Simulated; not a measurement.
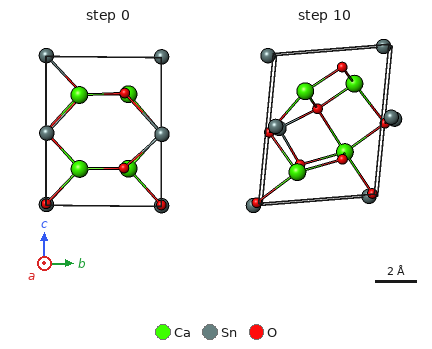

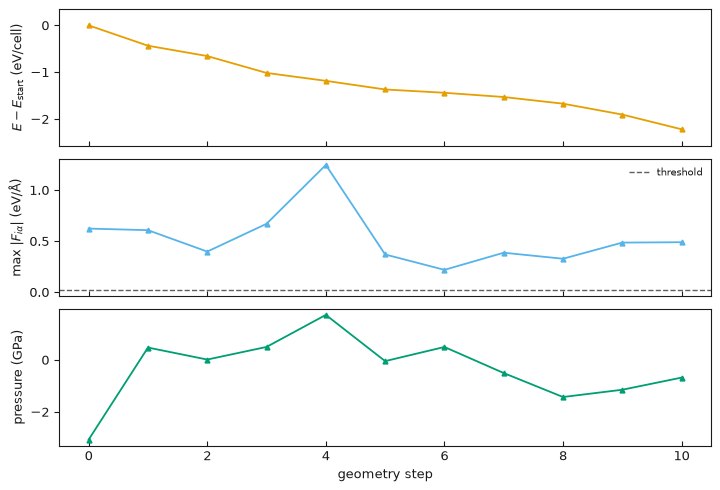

First and last geometry of a relaxation of crystalline Ca$_{2}$SnO$_{3}$ (a generated structure, set up in P1) (coarse preliminary run), with the history of the run. A ball-and-stick model of the cell of the calculation, reduced to other axes, seen along the a axis. Lengths and directions refer to the drawn axes.

Theory: DFT PBE, scalar-relativistic, plane waves, PAW.

Input file:
```yaml
crystal:
  lattice:
    - [-4.984053837, 0.1721228241, 0.0317547735]
    - [2.6907428548, -5.8072424525, -0.0476224822]
    - [-0.0487596755, 0.0422215518, 7.3807912587]
  atoms:
    - { symbol: Ca, position: [0.6458949093, 0.2840072489, 0.2482207895] }
    - { symbol: Ca, position: [0.6437397922, 0.2832832196, 0.748304782] }
    - { symbol: Ca, position: [0.3752756303, 0.7106255517, 0.2571197568] }
    - { symbol: Ca, position: [0.3358233441, 0.7089304602, 0.7534830819] }
    - { symbol: Sn, position: [1.0129678289, 0.9965603493, -0.0052452439] }
    - { symbol: Sn, position: [0.9985010729, 0.9930462836, 0.5153003826] }
    - { symbol: O, position: [0.4997337717, 0.9982768255, -0.0099866653] }
    - { symbol: O, position: [0.4994019188, 1.000688167, 0.5044548295] }
    - { symbol: O, position: [0.832501279, 0.6802393732, 0.2531702215] }
    - { symbol: O, position: [0.8360545212, 0.7050870434, 0.7497935169] }
    - { symbol: O, position: [0.1501388477, 0.3157498714, 0.2407364511] }
    - { symbol: O, position: [0.1699670837, 0.3235056063, 0.7446480973] }
basis:
  ecutwfc: 420
kpoints:
  mp_grid: { grid: [4, 4, 2] }
hamiltonian:
  xc: pbe
scf:
  occupations: { method: gaussian, width: 0.1 }
  lower_state_search: "off"
output:
  forces: true
  stress: true
  eigenvalues: true
relax:
  adjacent_minimum: "off"
  f_tol: 0.025
  max_steps: 60
  cell: { stress_tol: 0.25 }
```

Run as
```bash
dft run input.yaml --threads 1 --pin off --max-ram 2560MiB --backend cpu --events-out ev --progress --plain --runs-dir out
```

### Did the run converge, and what did it change?

The run was cut off at its time limit before the relaxation converged, so the last structure is only a point on the way. After 10 geometry steps the energy has fallen by 2.218 eV per cell of the calculation. The largest force component goes from 0.62 to 0.49 eV/Å. Pressure: −3.06 GPa at the start and −0.68 GPa at the end. O9 moves most relative to the cell: 1.06 Å along [2 2 −3]. By element the largest moves are O 1.06 Å, Sn 0.50 Å, Ca 0.43 Å. The volume changes by −5.5 %, with a 4.987 → 4.774 Å (−4.3 %), b 6.084 → 6.154 Å (+1.2 %), c 7.381 → 7.463 Å (+1.1 %), α 90.3° → 80.7°, β 90.8° → 88.7°, γ 110.2° → 112.8°. Among the contacts that change: Ca2–O9 4.328 → 2.555 Å, Ca4–O11 4.268 → 2.696 Å, Sn5–O9 2.641 → 3.613 Å, Sn6–O11 2.761 → 3.483 Å. New bonds form, among them: Ca2–O9 (4.33 → 2.56 Å), Ca4–O11 (4.27 → 2.70 Å). Among the angles between lasting bonds that change: O9–Ca3–O9 171.9° → 135.2°, Ca3–O9–Ca3 171.9° → 135.2°, O8–Ca1–O9 130.0° → 93.5°. The space group stays P1 (No. 1). Cost: 9.4 min on 1 thread of Intel(R) Xeon(R) Processor @ 2.50GHz (Skylake/Cascade Lake) (shared host), peak memory 0.55 GiB.
